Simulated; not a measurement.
**Molecular dynamics, with input and output: C₂H₉NOSi₂ (part 1 of 4)**

- system: C₂H₉NOSi₂
- method: RKS B3LYP/STO-3G

It belongs to a series of runs on one base structure; here: dynamics from the highest image of the converged band. Figures and captions count atoms from 1; the log counts them from 0 in places.

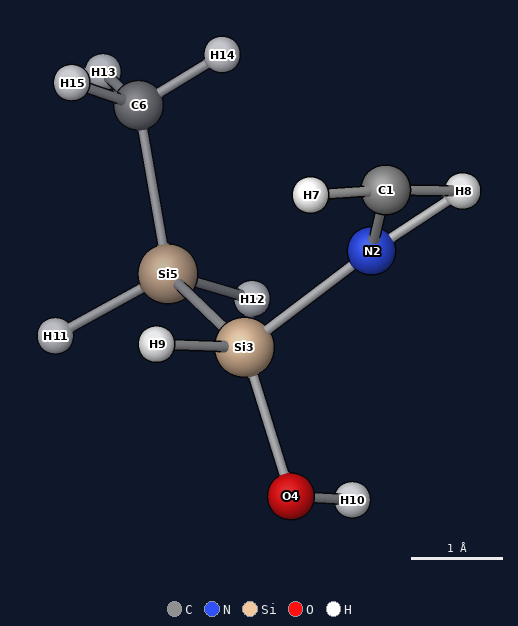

The input geometry (ball-and-stick view, seen at a tilt; atoms are numbered from 1 in the order of the input).

### Input file
```yaml
crystal:
  periodic: [false, false, false]
  atoms:
    - { symbol: C, position_ang: [-2.186845, 0.748913, 1.775177] }
    - { symbol: "N", position_ang: [-1.320821, -0.18636, 1.309552] }
    - { symbol: Si, position_ang: [-0.947612, -0.674834, -0.426892] }
    - { symbol: O, position_ang: [-1.56014, -2.251523, -0.721973] }
    - { symbol: Si, position_ang: [1.282752, -0.421107, -0.842013] }
    - { symbol: C, position_ang: [1.919207, 1.258894, -0.280982] }
    - { symbol: H, position_ang: [-2.791046, 1.359901, 1.02859] }
    - { symbol: H, position_ang: [-1.404057, -0.012641, 2.504077] }
    - { symbol: H, position_ang: [-1.776874, 0.187649, -1.251429] }
    - { symbol: H, position_ang: [-0.975151, -2.869823, -0.153436] }
    - { symbol: H, position_ang: [1.53796, -0.572448, -2.258621] }
    - { symbol: H, position_ang: [2.029958, -1.458036, -0.163005] }
    - { symbol: H, position_ang: [2.995007, 1.354292, -0.477502] }
    - { symbol: H, position_ang: [1.763379, 1.408635, 0.79498] }
    - { symbol: H, position_ang: [1.412482, 2.07789, -0.807222] }
basis:
  gaussian: { orbitals: STO-3G }
hamiltonian:
  xc: b3lyp
md:
  timestep: 0.5
  n_steps: 200
  ensemble: nve
  temperature: 300.0
  initial_velocities: maxwell_boltzmann
  seed: 11379
```

Launched with:
```bash
dft run input.yaml --threads 1 --pin off --max-ram 2048MiB --backend cpu --events-out ev --progress --plain --runs-dir out
```

### Log
```
Engine: dft, x86_64-unknown-linux-gnu
Functional definition: B3LYP
  parameter a0 = 0.2
  parameter ax = 0.72
  parameter ac = 0.81
  exchange = (1 - a0 - ax)*slater_x + ax*b88_x + a0*exact_x
  correlation = (1 - ac)*vwn_rpa_c + ac*lyp_c
654 factors; integrals over basis functions are off by at most 1.5e-5 eV
mean field evaluation 1: about -21249.6642 eV, gradient 2.9e1 eV
mean field evaluation 2: about -21248.2422 eV, gradient 3.9e1 eV
mean field evaluation 4: about -21252.7478 eV, gradient 1.6e0 eV
mean field evaluation 8: about -21252.6855 eV, gradient 3.0e-2 eV
mean field -21252.68549742 eV, -781.0217864427 hartree, gradient 5.3e-5 eV, S^2 0.000000; 0 other end points of the search recorded, 0 dependent functions left out
the calculation of the forces begins
reference -21252.68573315 eV, -781.0217951055 hartree; 32, 32 occupied and 15, 15 virtual orbitals, 654 factors
md step     0: t =     0.00 fs  T =   300.0 K  F+E_penalty+E_count = -21252.68549742 eV  E_kin = 0.504114 eV  conserved = -21252.18138343 eV  (23 SCF iters)
these checks for a lower state are left out or cut short: starts, cluster_reference, orbital_swaps, neighbouring_geometries, increment
654 factors; integrals over basis functions are off by at most 1.5e-5 eV
mean field evaluation 16: about -21252.7406 eV, gradient 3.5e-3 eV
mean field -21252.67003528 eV, -781.0212182194 hartree, gradient 1.5e-5 eV, S^2 0.000000; 0 other end points of the search recorded, 0 dependent functions left out
the calculation of the forces begins
reference -21252.67027096 eV, -781.0212268804 hartree; 32, 32 occupied and 15, 15 virtual orbitals, 654 factors
md step     1: t =     0.50 fs  T =   291.0 K  F+E_penalty+E_count = -21252.67003528 eV  E_kin = 0.488935 eV  conserved = -21252.18110061 eV  (30 SCF iters)
[... from here on the SCF iterations and repeated set-up lines of each step are left out, up to the last step ...]
md step     2: t =     1.00 fs  T =   266.9 K  F+E_penalty+E_count = -21252.62872695 eV  E_kin = 0.448564 eV  conserved = -21252.18016281 eV  (30 SCF iters)
md step     3: t =     1.50 fs  T =   236.5 K  F+E_penalty+E_count = -21252.57632593 eV  E_kin = 0.397371 eV  conserved = -21252.17895527 eV  (30 SCF iters)
md step     4: t =     2.00 fs  T =   210.3 K  F+E_penalty+E_count = -21252.53149547 eV  E_kin = 0.353419 eV  conserved = -21252.17807676 eV  (30 SCF iters)
md step     5: t =     2.50 fs  T =   196.3 K  F+E_penalty+E_count = -21252.50777732 eV  E_kin = 0.329834 eV  conserved = -21252.17794364 eV  (29 SCF iters)
md step     6: t =     3.00 fs  T =   195.7 K  F+E_penalty+E_count = -21252.50739230 eV  E_kin = 0.328915 eV  conserved = -21252.17847746 eV  (30 SCF iters)
md step     7: t =     3.50 fs  T =   204.2 K  F+E_penalty+E_count = -21252.52233861 eV  E_kin = 0.343138 eV  conserved = -21252.17920040 eV  (30 SCF iters)
md step     8: t =     4.00 fs  T =   215.3 K  F+E_penalty+E_count = -21252.54147193 eV  E_kin = 0.361854 eV  conserved = -21252.17961820 eV  (30 SCF iters)
md step     9: t =     4.50 fs  T =   225.3 K  F+E_penalty+E_count = -21252.55807902 eV  E_kin = 0.378573 eV  conserved = -21252.17950615 eV  (28 SCF iters)
md step    10: t =     5.00 fs  T =   234.9 K  F+E_penalty+E_count = -21252.57362205 eV  E_kin = 0.394696 eV  conserved = -21252.17892556 eV  (29 SCF iters)
md step    11: t =     5.50 fs  T =   249.4 K  F+E_penalty+E_count = -21252.59711865 eV  E_kin = 0.419022 eV  conserved = -21252.17809698 eV  (29 SCF iters)
md step    12: t =     6.00 fs  T =   276.5 K  F+E_penalty+E_count = -21252.64193029 eV  E_kin = 0.464650 eV  conserved = -21252.17728000 eV  (29 SCF iters)
md step    13: t =     6.50 fs  T =   324.4 K  F+E_penalty+E_count = -21252.72180780 eV  E_kin = 0.545100 eV  conserved = -21252.17670795 eV  (29 SCF iters)
md step    14: t =     7.00 fs  T =   399.2 K  F+E_penalty+E_count = -21252.84731136 eV  E_kin = 0.670770 eV  conserved = -21252.17654147 eV  (28 SCF iters)
md step    15: t =     7.50 fs  T =   503.8 K  F+E_penalty+E_count = -21253.02334501 eV  E_kin = 0.846525 eV  conserved = -21252.17682041 eV  (25 SCF iters)
md step    16: t =     8.00 fs  T =   637.3 K  F+E_penalty+E_count = -21253.24833298 eV  E_kin = 1.070832 eV  conserved = -21252.17750148 eV  (27 SCF iters)
md step    17: t =     8.50 fs  T =   794.9 K  F+E_penalty+E_count = -21253.51435537 eV  E_kin = 1.335695 eV  conserved = -21252.17866049 eV  (27 SCF iters)
md step    18: t =     9.00 fs  T =   967.1 K  F+E_penalty+E_count = -21253.80572939 eV  E_kin = 1.625111 eV  conserved = -21252.18061844 eV  (26 SCF iters)
md step    19: t =     9.50 fs  T =  1137.7 K  F+E_penalty+E_count = -21254.09525784 eV  E_kin = 1.911780 eV  conserved = -21252.18347793 eV  (26 SCF iters)
md step    20: t =    10.00 fs  T =  1284.2 K  F+E_penalty+E_count = -21254.34447732 eV  E_kin = 2.158013 eV  conserved = -21252.18646454 eV  (26 SCF iters)
md step    21: t =    10.50 fs  T =  1384.7 K  F+E_penalty+E_count = -21254.51510346 eV  E_kin = 2.326790 eV  conserved = -21252.18831326 eV  (26 SCF iters)
md step    22: t =    11.00 fs  T =  1426.5 K  F+E_penalty+E_count = -21254.58546536 eV  E_kin = 2.396994 eV  conserved = -21252.18847112 eV  (26 SCF iters)
md step    23: t =    11.50 fs  T =  1410.2 K  F+E_penalty+E_count = -21254.55702450 eV  E_kin = 2.369615 eV  conserved = -21252.18740911 eV  (28 SCF iters)
md step    24: t =    12.00 fs  T =  1345.8 K  F+E_penalty+E_count = -21254.44743379 eV  E_kin = 2.261530 eV  conserved = -21252.18590353 eV  (28 SCF iters)
md step    25: t =    12.50 fs  T =  1246.9 K  F+E_penalty+E_count = -21254.27974706 eV  E_kin = 2.095339 eV  conserved = -21252.18440788 eV  (28 SCF iters)
md step    26: t =    13.00 fs  T =  1126.7 K  F+E_penalty+E_count = -21254.07631805 eV  E_kin = 1.893312 eV  conserved = -21252.18300594 eV  (28 SCF iters)
md step    27: t =    13.50 fs  T =   997.6 K  F+E_penalty+E_count = -21253.85794648 eV  E_kin = 1.676283 eV  conserved = -21252.18166350 eV  (28 SCF iters)
md step    28: t =    14.00 fs  T =   871.4 K  F+E_penalty+E_count = -21253.64470467 eV  E_kin = 1.464322 eV  conserved = -21252.18038285 eV  (29 SCF iters)
md step    29: t =    14.50 fs  T =   759.7 K  F+E_penalty+E_count = -21253.45592399 eV  E_kin = 1.276662 eV  conserved = -21252.17926239 eV  (29 SCF iters)
md step    30: t =    15.00 fs  T =   672.6 K  F+E_penalty+E_count = -21253.30872962 eV  E_kin = 1.130275 eV  conserved = -21252.17845458 eV  (29 SCF iters)
md step    31: t =    15.50 fs  T =   617.4 K  F+E_penalty+E_count = -21253.21561849 eV  E_kin = 1.037479 eV  conserved = -21252.17813941 eV  (29 SCF iters)
md step    32: t =    16.00 fs  T =   596.9 K  F+E_penalty+E_count = -21253.18148516 eV  E_kin = 1.002942 eV  conserved = -21252.17854290 eV  (28 SCF iters)
md step    33: t =    16.50 fs  T =   607.1 K  F+E_penalty+E_count = -21253.20015502 eV  E_kin = 1.020214 eV  conserved = -21252.17994145 eV  (28 SCF iters)
md step    34: t =    17.00 fs  T =   635.6 K  F+E_penalty+E_count = -21253.25062772 eV  E_kin = 1.068051 eV  conserved = -21252.18257663 eV  (25 SCF iters)
md step    35: t =    17.50 fs  T =   659.5 K  F+E_penalty+E_count = -21253.29453942 eV  E_kin = 1.108164 eV  conserved = -21252.18637578 eV  (28 SCF iters)
md step    36: t =    18.00 fs  T =   648.5 K  F+E_penalty+E_count = -21253.27987246 eV  E_kin = 1.089716 eV  conserved = -21252.19015609 eV  (28 SCF iters)
md step    37: t =    18.50 fs  T =   578.5 K  F+E_penalty+E_count = -21253.16259164 eV  E_kin = 0.972037 eV  conserved = -21252.19055502 eV  (28 SCF iters)
md step    38: t =    19.00 fs  T =   461.2 K  F+E_penalty+E_count = -21252.95817435 eV  E_kin = 0.774976 eV  conserved = -21252.18319869 eV  (29 SCF iters)
md step    39: t =    19.50 fs  T =   372.0 K  F+E_penalty+E_count = -21252.79565204 eV  E_kin = 0.625085 eV  conserved = -21252.17056734 eV  (29 SCF iters)
md step    40: t =    20.00 fs  T =   414.4 K  F+E_penalty+E_count = -21252.86336295 eV  E_kin = 0.696336 eV  conserved = -21252.16702649 eV  (28 SCF iters)
md step    41: t =    20.50 fs  T =   613.2 K  F+E_penalty+E_count = -21253.20936800 eV  E_kin = 1.030405 eV  conserved = -21252.17896328 eV  (27 SCF iters)
md step    42: t =    21.00 fs  T =   874.5 K  F+E_penalty+E_count = -21253.66216201 eV  E_kin = 1.469572 eV  conserved = -21252.19259028 eV  (28 SCF iters)
md step    43: t =    21.50 fs  T =  1080.6 K  F+E_penalty+E_count = -21254.01297938 eV  E_kin = 1.815799 eV  conserved = -21252.19718035 eV  (28 SCF iters)
md step    44: t =    22.00 fs  T =  1177.7 K  F+E_penalty+E_count = -21254.17370694 eV  E_kin = 1.979058 eV  conserved = -21252.19464879 eV  (28 SCF iters)
md step    45: t =    22.50 fs  T =  1175.1 K  F+E_penalty+E_count = -21254.16467011 eV  E_kin = 1.974695 eV  conserved = -21252.18997480 eV  (28 SCF iters)
md step    46: t =    23.00 fs  T =  1107.0 K  F+E_penalty+E_count = -21254.04598732 eV  E_kin = 1.860168 eV  conserved = -21252.18581958 eV  (28 SCF iters)
md step    47: t =    23.50 fs  T =  1007.4 K  F+E_penalty+E_count = -21253.87569327 eV  E_kin = 1.692886 eV  conserved = -21252.18280717 eV  (28 SCF iters)
md step    48: t =    24.00 fs  T =   902.7 K  F+E_penalty+E_count = -21253.69765593 eV  E_kin = 1.516893 eV  conserved = -21252.18076259 eV  (28 SCF iters)
md step    49: t =    24.50 fs  T =   811.2 K  F+E_penalty+E_count = -21253.54254113 eV  E_kin = 1.363131 eV  conserved = -21252.17940990 eV  (28 SCF iters)
md step    50: t =    25.00 fs  T =   745.4 K  F+E_penalty+E_count = -21253.43114958 eV  E_kin = 1.252571 eV  conserved = -21252.17857814 eV  (28 SCF iters)
md step    51: t =    25.50 fs  T =   713.1 K  F+E_penalty+E_count = -21253.37655193 eV  E_kin = 1.198335 eV  conserved = -21252.17821719 eV  (28 SCF iters)
md step    52: t =    26.00 fs  T =   718.0 K  F+E_penalty+E_count = -21253.38475820 eV  E_kin = 1.206445 eV  conserved = -21252.17831363 eV  (25 SCF iters)
md step    53: t =    26.50 fs  T =   759.3 K  F+E_penalty+E_count = -21253.45480245 eV  E_kin = 1.275937 eV  conserved = -21252.17886528 eV  (28 SCF iters)
md step    54: t =    27.00 fs  T =   832.4 K  F+E_penalty+E_count = -21253.57872068 eV  E_kin = 1.398783 eV  conserved = -21252.17993752 eV  (28 SCF iters)
md step    55: t =    27.50 fs  T =   927.6 K  F+E_penalty+E_count = -21253.74062997 eV  E_kin = 1.558792 eV  conserved = -21252.18183816 eV  (28 SCF iters)
md step    56: t =    28.00 fs  T =  1027.7 K  F+E_penalty+E_count = -21253.91232068 eV  E_kin = 1.726976 eV  conserved = -21252.18534497 eV  (28 SCF iters)
md step    57: t =    28.50 fs  T =  1101.8 K  F+E_penalty+E_count = -21254.04293799 eV  E_kin = 1.851503 eV  conserved = -21252.19143487 eV  (27 SCF iters)
md step    58: t =    29.00 fs  T =  1100.3 K  F+E_penalty+E_count = -21254.04851262 eV  E_kin = 1.848966 eV  conserved = -21252.19954675 eV  (27 SCF iters)
md step    59: t =    29.50 fs  T =   966.8 K  F+E_penalty+E_count = -21253.82861307 eV  E_kin = 1.624662 eV  conserved = -21252.20395149 eV  (26 SCF iters)
md step    60: t =    30.00 fs  T =   693.9 K  F+E_penalty+E_count = -21253.35902661 eV  E_kin = 1.165962 eV  conserved = -21252.19306472 eV  (26 SCF iters)
md step    61: t =    30.50 fs  T =   402.4 K  F+E_penalty+E_count = -21252.84389952 eV  E_kin = 0.676202 eV  conserved = -21252.16769798 eV  (27 SCF iters)
md step    62: t =    31.00 fs  T =   296.0 K  F+E_penalty+E_count = -21252.65771918 eV  E_kin = 0.497338 eV  conserved = -21252.16038131 eV  (26 SCF iters)
md step    63: t =    31.50 fs  T =   428.8 K  F+E_penalty+E_count = -21252.90270118 eV  E_kin = 0.720565 eV  conserved = -21252.18213620 eV  (27 SCF iters)
md step    64: t =    32.00 fs  T =   636.6 K  F+E_penalty+E_count = -21253.26937620 eV  E_kin = 1.069808 eV  conserved = -21252.19956868 eV  (27 SCF iters)
md step    65: t =    32.50 fs  T =   754.8 K  F+E_penalty+E_count = -21253.46776158 eV  E_kin = 1.268373 eV  conserved = -21252.19938851 eV  (27 SCF iters)
md step    66: t =    33.00 fs  T =   751.2 K  F+E_penalty+E_count = -21253.45359933 eV  E_kin = 1.262302 eV  conserved = -21252.19129720 eV  (27 SCF iters)
md step    67: t =    33.50 fs  T =   676.4 K  F+E_penalty+E_count = -21253.32012101 eV  E_kin = 1.136589 eV  conserved = -21252.18353249 eV  (28 SCF iters)
md step    68: t =    34.00 fs  T =   591.7 K  F+E_penalty+E_count = -21253.17303208 eV  E_kin = 0.994348 eV  conserved = -21252.17868392 eV  (28 SCF iters)
md step    69: t =    34.50 fs  T =   538.9 K  F+E_penalty+E_count = -21253.08220885 eV  E_kin = 0.905485 eV  conserved = -21252.17672411 eV  (28 SCF iters)
md step    70: t =    35.00 fs  T =   535.8 K  F+E_penalty+E_count = -21253.07706640 eV  E_kin = 0.900276 eV  conserved = -21252.17679054 eV  (28 SCF iters)
md step    71: t =    35.50 fs  T =   583.0 K  F+E_penalty+E_count = -21253.15751673 eV  E_kin = 0.979708 eV  conserved = -21252.17780847 eV  (25 SCF iters)
md step    72: t =    36.00 fs  T =   672.4 K  F+E_penalty+E_count = -21253.30890908 eV  E_kin = 1.129953 eV  conserved = -21252.17895628 eV  (28 SCF iters)
md step    73: t =    36.50 fs  T =   793.8 K  F+E_penalty+E_count = -21253.51385948 eV  E_kin = 1.333931 eV  conserved = -21252.17992873 eV  (28 SCF iters)
md step    74: t =    37.00 fs  T =   938.0 K  F+E_penalty+E_count = -21253.75704398 eV  E_kin = 1.576134 eV  conserved = -21252.18090978 eV  (28 SCF iters)
md step    75: t =    37.50 fs  T =  1095.2 K  F+E_penalty+E_count = -21254.02277384 eV  E_kin = 1.840341 eV  conserved = -21252.18243316 eV  (27 SCF iters)
md step    76: t =    38.00 fs  T =  1251.1 K  F+E_penalty+E_count = -21254.28741897 eV  E_kin = 2.102375 eV  conserved = -21252.18504350 eV  (27 SCF iters)
md step    77: t =    38.50 fs  T =  1382.5 K  F+E_penalty+E_count = -21254.51180924 eV  E_kin = 2.323052 eV  conserved = -21252.18875714 eV  (26 SCF iters)
md step    78: t =    39.00 fs  T =  1457.6 K  F+E_penalty+E_count = -21254.64174415 eV  E_kin = 2.449264 eV  conserved = -21252.19248045 eV  (28 SCF iters)
md step    79: t =    39.50 fs  T =  1446.7 K  F+E_penalty+E_count = -21254.62477465 eV  E_kin = 2.430959 eV  conserved = -21252.19381569 eV  (28 SCF iters)
md step    80: t =    40.00 fs  T =  1341.7 K  F+E_penalty+E_count = -21254.44475644 eV  E_kin = 2.254513 eV  conserved = -21252.19024372 eV  (27 SCF iters)
md step    81: t =    40.50 fs  T =  1173.9 K  F+E_penalty+E_count = -21254.15512516 eV  E_kin = 1.972583 eV  conserved = -21252.18254263 eV  (26 SCF iters)
md step    82: t =    41.00 fs  T =  1004.4 K  F+E_penalty+E_count = -21253.86444062 eV  E_kin = 1.687773 eV  conserved = -21252.17666718 eV  (28 SCF iters)
md step    83: t =    41.50 fs  T =   879.6 K  F+E_penalty+E_count = -21253.65538829 eV  E_kin = 1.477996 eV  conserved = -21252.17739276 eV  (28 SCF iters)
md step    84: t =    42.00 fs  T =   797.1 K  F+E_penalty+E_count = -21253.52111345 eV  E_kin = 1.339388 eV  conserved = -21252.18172498 eV  (28 SCF iters)
md step    85: t =    42.50 fs  T =   724.0 K  F+E_penalty+E_count = -21253.40095870 eV  E_kin = 1.216653 eV  conserved = -21252.18430594 eV  (28 SCF iters)
md step    86: t =    43.00 fs  T =   636.3 K  F+E_penalty+E_count = -21253.25309987 eV  E_kin = 1.069260 eV  conserved = -21252.18383938 eV  (28 SCF iters)
md step    87: t =    43.50 fs  T =   533.5 K  F+E_penalty+E_count = -21253.07825784 eV  E_kin = 0.896410 eV  conserved = -21252.18184743 eV  (28 SCF iters)
md step    88: t =    44.00 fs  T =   429.8 K  F+E_penalty+E_count = -21252.90196447 eV  E_kin = 0.722185 eV  conserved = -21252.17977923 eV  (28 SCF iters)
md step    89: t =    44.50 fs  T =   342.5 K  F+E_penalty+E_count = -21252.75375257 eV  E_kin = 0.575545 eV  conserved = -21252.17820772 eV  (28 SCF iters)
md step    90: t =    45.00 fs  T =   285.9 K  F+E_penalty+E_count = -21252.65756115 eV  E_kin = 0.480414 eV  conserved = -21252.17714732 eV  (24 SCF iters)
md step    91: t =    45.50 fs  T =   270.0 K  F+E_penalty+E_count = -21252.63028410 eV  E_kin = 0.453785 eV  conserved = -21252.17649885 eV  (28 SCF iters)
md step    92: t =    46.00 fs  T =   301.2 K  F+E_penalty+E_count = -21252.68248024 eV  E_kin = 0.506195 eV  conserved = -21252.17628572 eV  (28 SCF iters)
md step    93: t =    46.50 fs  T =   381.4 K  F+E_penalty+E_count = -21252.81755001 eV  E_kin = 0.640838 eV  conserved = -21252.17671198 eV  (28 SCF iters)
md step    94: t =    47.00 fs  T =   506.2 K  F+E_penalty+E_count = -21253.02857793 eV  E_kin = 0.850579 eV  conserved = -21252.17799857 eV  (28 SCF iters)
md step    95: t =    47.50 fs  T =   663.6 K  F+E_penalty+E_count = -21253.29521416 eV  E_kin = 1.115100 eV  conserved = -21252.18011381 eV  (28 SCF iters)
md step    96: t =    48.00 fs  T =   834.3 K  F+E_penalty+E_count = -21253.58449194 eV  E_kin = 1.401888 eV  conserved = -21252.18260377 eV  (28 SCF iters)
md step    97: t =    48.50 fs  T =   995.6 K  F+E_penalty+E_count = -21253.85772881 eV  E_kin = 1.673003 eV  conserved = -21252.18472582 eV  (28 SCF iters)
md step    98: t =    49.00 fs  T =  1128.2 K  F+E_penalty+E_count = -21254.08161674 eV  E_kin = 1.895869 eV  conserved = -21252.18574726 eV  (28 SCF iters)
md step    99: t =    49.50 fs  T =  1221.9 K  F+E_penalty+E_count = -21254.23873277 eV  E_kin = 2.053340 eV  conserved = -21252.18539277 eV  (28 SCF iters)
md step   100: t =    50.00 fs  T =  1277.7 K  F+E_penalty+E_count = -21254.33127665 eV  E_kin = 2.147075 eV  conserved = -21252.18420130 eV  (28 SCF iters)
md step   101: t =    50.50 fs  T =  1303.5 K  F+E_penalty+E_count = -21254.37365693 eV  E_kin = 2.190360 eV  conserved = -21252.18329648 eV  (28 SCF iters)
md step   102: t =    51.00 fs  T =  1305.8 K  F+E_penalty+E_count = -21254.37762738 eV  E_kin = 2.194247 eV  conserved = -21252.18338033 eV  (28 SCF iters)
md step   103: t =    51.50 fs  T =  1284.8 K  F+E_penalty+E_count = -21254.34302525 eV  E_kin = 2.159000 eV  conserved = -21252.18402523 eV  (27 SCF iters)
md step   104: t =    52.00 fs  T =  1236.9 K  F+E_penalty+E_count = -21254.26284189 eV  E_kin = 2.078540 eV  conserved = -21252.18430176 eV  (27 SCF iters)
```

The B3LYP/STO-3G dynamics run behind this (15 atoms in its input) took 7 min (wall time) on one thread of AMD EPYC 9R45 (Zen 5), with a peak memory of 0.14 GiB. The host was shared with other jobs. The program was a development build.
